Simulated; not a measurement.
**AlF6P: density, localisation and related maps**

Input

```
crystal:
  periodic: [false, false, false]
  atoms:
    - {symbol: Al, position_ang: [0.856204, -1.162023, 0.268492]}
    - {symbol: F, position_ang: [-0.112218, -1.808277, 1.447123]}
    - {symbol: F, position_ang: [2.192253, -0.288930, 0.712058]}
    - {symbol: F, position_ang: [0.764597, -1.771024, -1.269639]}
    - {symbol: F, position_ang: [-0.891219, 1.814527, 0.998646]}
    - {symbol: F, position_ang: [-0.129733, 1.839774, -1.288978]}
    - {symbol: F, position_ang: [-2.071602, 0.546933, -0.678887]}
    - {symbol: P, position_ang: [-0.608283, 0.829020, -0.188795]}
basis:
  gaussian: {orbitals: def2-SVPD}
hamiltonian: {xc: pbe0}
output: {forces: true, orbitals: {seedname: orbitals}}
```

Command:

```sh
dft run input.yaml --threads 2 --pin off --max-ram 5220MiB --events-out events.jsonl --progress --plain --runs-dir runs
```

Geometry: PBE0-D4/def2-SVP.

All numbers below come from an electronic-structure code, isolated molecule in a Gaussian basis; Kohn-Sham density functional theory, functional PBE0.

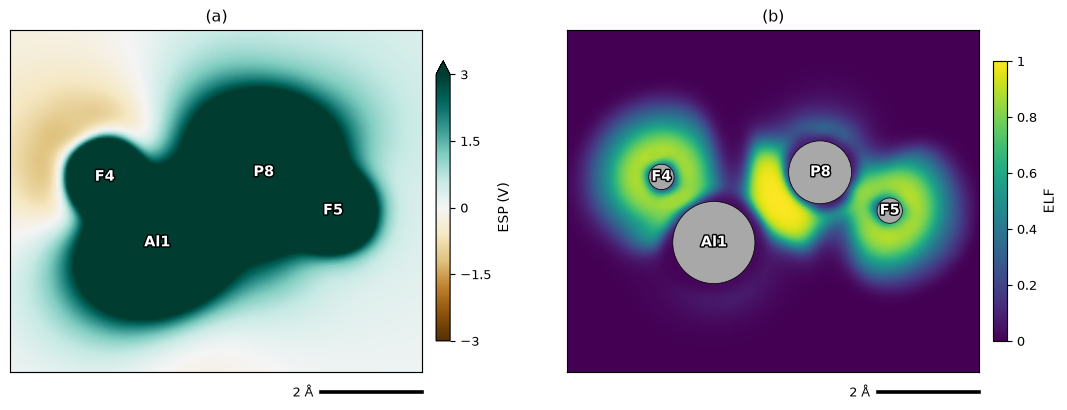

Figure 1. (a) electrostatic potential; (b) ELF on the plane of atoms Al1, P8 and F5. Grey discs cover the atomic cores in the ELF map.

Describe what can be read from this map.

The plane passes through Al, F and P nuclei. P–F (1.57 Å): the ELF peaks at about 0.85 in the valence shell of F, 0.6 Å from its nucleus, and is about 0.65 at the midpoint. Al–F (1.66 Å): the ELF peaks at about 0.85 in the valence shell of F, 0.6 Å from its nucleus, and is about 0.25 at the midpoint. Al–P (2.51 Å): the ELF peaks at about 1 between the atoms (localised, covalent bonding). The ELF also peaks beside F5 and F4, away from the bonds: lone-pair regions. In this plane, outside the dense part of the molecule, the potential is most negative (−1.2 V) near F4.

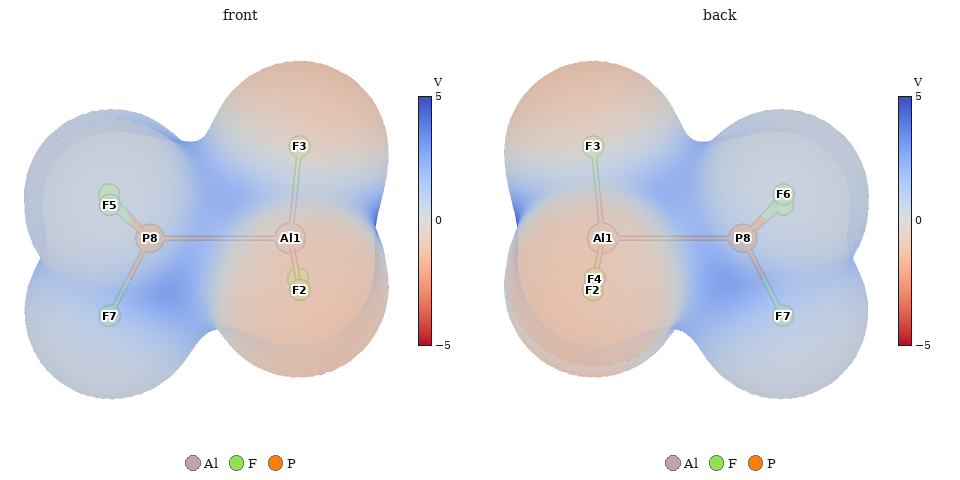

Figure 2. The electrostatic potential painted on the density surface at 0.002 e/bohr³, seen from the front and from behind; red is negative and blue positive.

Describe the electrostatic potential map.

The most negative region (about −1.1 V, or −25 kcal/mol for a unit charge) lies over F2, F3 and F4, the most positive (about +4.1 V, or +95 kcal/mol for a unit charge) over Al1.

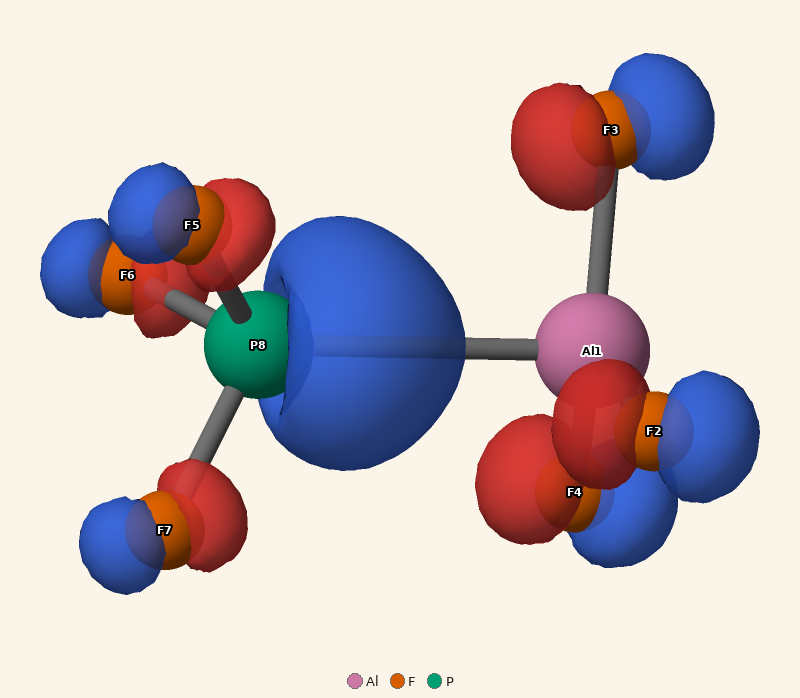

Figure 3. One frontier orbital at ±0.2 Å⁻³ᐟ² (red and blue are the two phases), seen at a tilt.

Which orbital is it: HOMO or LUMO?

The HOMO, at −11.02 eV. By Hirshfeld shares it lies mainly on P8 (about 30 %), F2 (about 15 %), F3 (about 15 %), F4 (about 15 %), F5 (about 5 %), F6 (about 5 %) and F7 (about 5 %).

The run behind this (8 atoms in its input) took 7.5 s (wall time) on 2 threads of Arm Neoverse V2. The host was shared, so the time is rough. The program was a development build.
